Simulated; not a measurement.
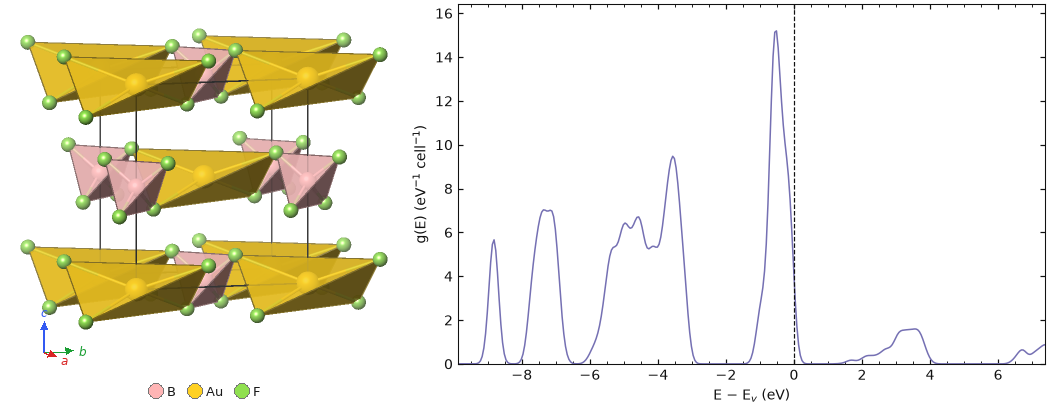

Density of states, beside the structure. Energies are counted from the top of the valence band. The curve is built from the levels of the k mesh with Gaussians 0.3 eV wide, which also blur the band edges.

System: BAuF₄, space group I222 (No. 23), 6 atoms in the cell, BPS4-23 type type.

Method: DFT, r2SCAN+rVV10, plane waves, PAW, no spin polarisation, 8×8×8 k mesh.

Is there a gap at the Fermi level, and how wide?

Answer. There is a gap; over the k points computed it is 1.38 eV (direct among those points).

Where is the tallest peak of the filled states in the window?

Answer. Within the window shown, the tallest peak of the filled states lies 0.5 eV under the valence-band top, at about 15 states per eV and cell.

How wide is the upper valence band?

Answer. The upper group of valence states starts about 1.1 eV under the valence-band top, with a gap beneath it; it holds about 10 electrons a cell.

Spin-orbit coupling is left out, which matters for Au.

The r2SCAN+rVV10 single point behind this (6 atoms in its input) took 30 s of wall time on 2 threads of Arm Neoverse V2. Launch command: `dft run input.yaml --threads 2 --pin off --max-ram 2211MiB --backend cpu --events-out ev --progress --plain --runs-dir out`. The host was shared, and the program was a development build.
